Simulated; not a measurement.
In doubt: one-shot GW on d or f shells is unsure (in some of the runs), so the values of those runs are not to be relied on.

System: LuSb (honeycomb monolayer).

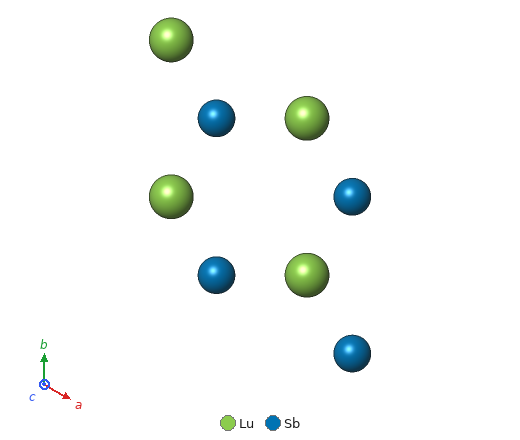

The structure (lutetium green, antimony blue). 2×2×1 cells are drawn.

The cell holds 2 atoms: 1 Lu and 1 Sb. Its edges and angles: a = 4.979 Å, b = 4.979 Å, c = 23.200 Å, α = 90.0°, β = 90.0°, γ = 120.0°. Vacuum lies along c.

```xyz
2
Lattice="4.9793 0.0000 0.0000 -2.4896 4.3122 0.0000 0.0000 0.0000 23.2000" Properties=species:S:1:pos:R:3
Lu    0.0000    2.8748   11.5970
Sb    2.4896    1.4374   11.6030
```

The structure was relaxed with PBE. The runs that relaxed it are not among those shown. Spin-orbit coupling is left out unless a run names it. PAW set soft_2, made with PBE.

Gaps computed with an electronic-structure code without a self-energy: PBE 1.66 eV and HSE06 2.41 eV.

Question: What gap should G0W0 on PBE give (3×3×1 mesh, 662 empty bands, screening to 70 eV, default PAW files)?

About 3.08 eV: on its mesh the run moves the gap from 1.69 eV by +1.43 eV, and the mesh misses the edges by 0.03 eV. Among the scalar-relativistic levels given, HSE06 is nearest (−0.67 eV). Bands and cutoff are finite, so the gap is not at the basis limit. The miss can reach some tenths of an eV and take either sign; the mesh is an error of its own. The mesh in the plane is coarse for a sheet; gap and any exciton binding can still move on denser ones. The many-body steps are scalar-relativistic: spin-orbit coupling is not in them.

Measured cost of the runs behind these results (LuSb, 2 atoms, cutoff 420 eV), all on 4 threads of Arm Neoverse V1, shared host:

| run | level | k-mesh | empty bands | screening cutoff | frequencies | wall time |
| --- | --- | --- | --- | --- | --- | --- |
| SCF and bands | PBE | 6×6×1 | – | – | – | 6.3 s |
| G0W0 | PBE | 3×3×1 | 662 | 70 eV | contour deformation | 2.8 min |
| SCF and bands | HSE06 | 3×3×1 | – | – | – | 45 s |

[Paths, hosts, dates, memory and timing lines, banners, echoed tables and standing remarks are left out of the program output.]

[Logs are printed without paths, hosts, clocks, repeated set-up lines and the standing remarks that a program may print on its own settings, such as how far it seeks lower states.]

[Runs of the session that timed out or met a known fault of the program may be left out.]

[Cells called generated may have been cut or substituted from an entry of the Crystallography Open Database or the Materials Project.]

[Hosts, paths, dates, database ids (printed as entryN), source tags and the programs' standing remarks are cut or masked in the printed files.]
